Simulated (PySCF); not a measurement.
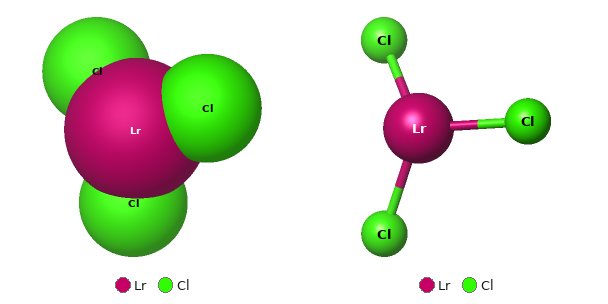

The same structure drawn twice, from different directions.

The species is neutral and a spin singlet.

**Give the formula.**

LrCl₃, 4 atoms: 1 lawrencium and 3 chlorine.

**How many bonds of each kind are drawn?**

3 Cl–Lr. Sticks follow a distance rule.

**What is the point group of this geometry?**

C3v.

**How many sets of symmetry-equivalent atoms are there?**

2: 1 Lr, 3 Cl.

The parts below concern this one geometry. Atoms keep their numbers from picture to picture. The geometry was computed by an optimisation with PBE/RSC97/def2-SVP with core potentials.

## Geometry

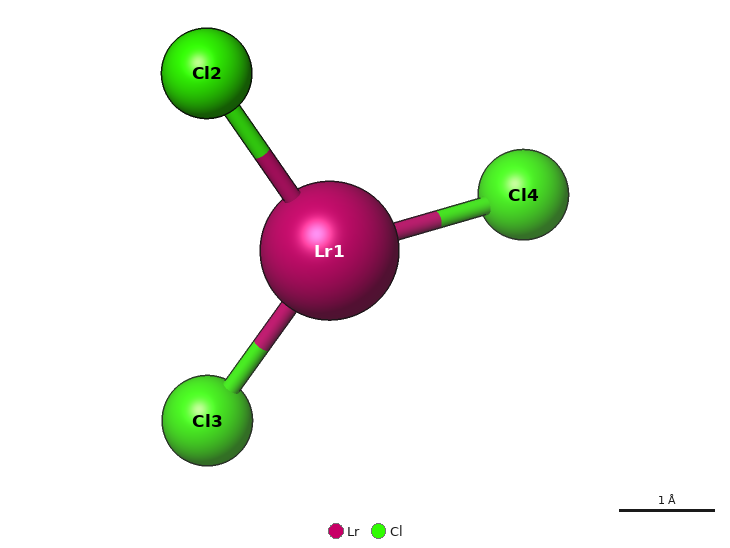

Give these bond angles: Cl2–Lr1–Cl3.

```tsv
angle	degrees
Cl2–Lr1–Cl3	115.4
```

## Electronic properties

Properties computed with RKS-based PBE, Lr Stuttgart RSC 1997 with ECP60, Cl def2-SVP; scalar-relativistic core potentials; density fitting (PySCF 2.14.0).

Computed properties:

- dipole moment: 3.24 D
- HOMO energy (Kohn–Sham orbital): −7.66 eV
- LUMO energy (Kohn–Sham orbital): −3.89 eV
- HOMO–LUMO gap: 3.76 eV
- mean static polarisability: 67.0 bohr³
- harmonic zero-point energy: 7.2 kJ/mol

## Vibrations

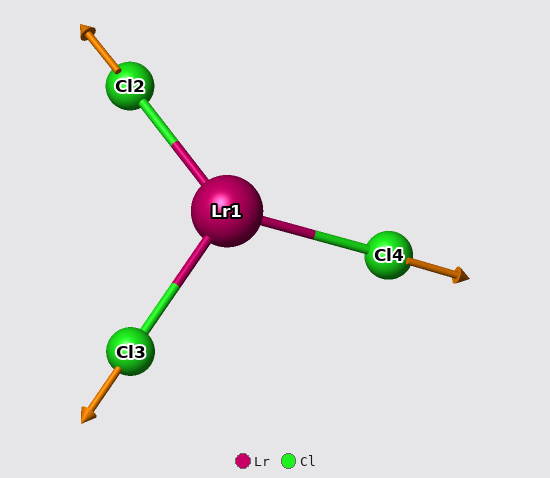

The arrows show one normal mode. Harmonic vibrations computed with RKS-based PBE, Lr Stuttgart RSC 1997 with ECP60, Cl def2-SVP; scalar-relativistic core potentials; density fitting (PySCF 2.14.0) at a stationary point of the same level.

**Describe the motion.**

Mostly in-phase stretching of 3 Lr–Cl bonds.

**At what wavenumber does it lie?**

331 cm⁻¹, symmetry a1 in C3v, infrared intensity 2.3 km/mol; it is mode 4 of 6 counted from the lowest.

## Charges

The questions are on atomic polar tensor charges. Method: RKS-based PBE, Lr Stuttgart RSC 1997 with ECP60, Cl def2-SVP; scalar-relativistic core potentials; density fitting (PySCF 2.14.0).

List the atomic polar tensor charges.

| atom | value (e) |
| --- | --- |
| Lr1 | 1.71 |
| Cl2 | −0.57 |
| Cl3 | −0.57 |
| Cl4 | −0.57 |

The search tried a few shapes and spins; others may lie lower.

Timing: the PySCF run behind this (4 atoms in its input) took 67 s of wall time on 4 threads (processor not recorded).
